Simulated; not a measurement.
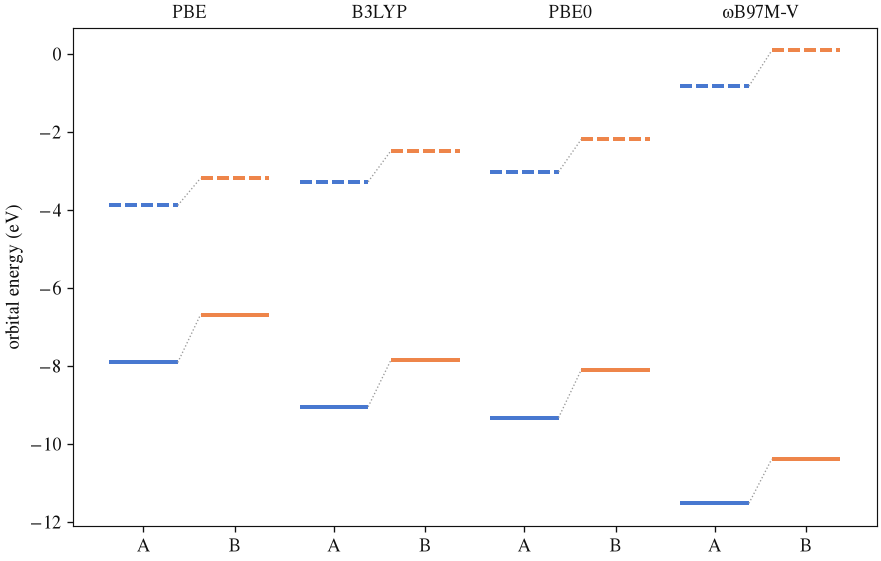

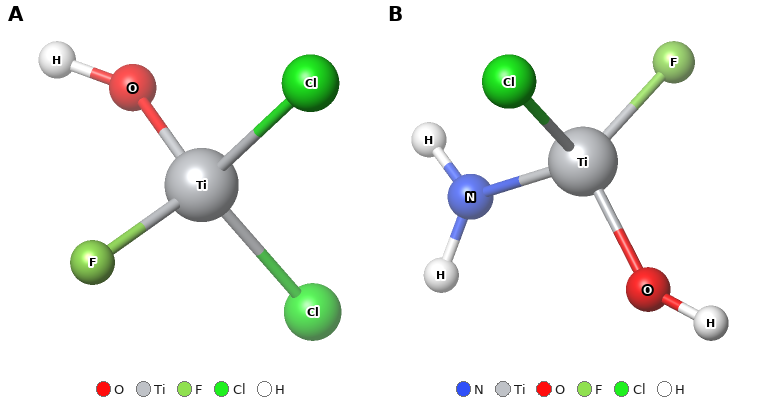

One change: A, TiHOCl₂F (SMILES [OH][Ti]([F])([Cl])[Cl]), becomes B, TiNH₃OClF (SMILES [NH2][Ti@@]([OH])([F])[Cl]). Cl on Ti is replaced by NH₂. HOMO (solid) and LUMO (dashed) computed in def2-TZVPP at PBE0-D4/def2-TZVP geometries, both minima by their frequencies, gas phase. Empty levels above zero depend strongly on the basis.

What does the change do to HOMO and LUMO?

PBE: the HOMO rises by 1.23 eV, the LUMO rises by 0.70 eV, and the separation goes from 4.03 to 3.50 eV. B3LYP: the HOMO rises by 1.20 eV, the LUMO rises by 0.80 eV, and the separation goes from 5.77 to 5.37 eV. PBE0: the HOMO rises by 1.24 eV, the LUMO rises by 0.84 eV, and the separation goes from 6.30 to 5.91 eV. ωB97M-V: the HOMO rises by 1.14 eV, the LUMO rises by 0.91 eV, and the separation goes from 10.70 to 10.47 eV.

Do the functionals agree on the effect?

They agree on the direction for both levels; the HOMO shift lies between 1.14 and 1.24 eV and the LUMO shift between 0.70 and 0.91 eV, while the separations themselves differ by up to 7.0 eV between functionals.
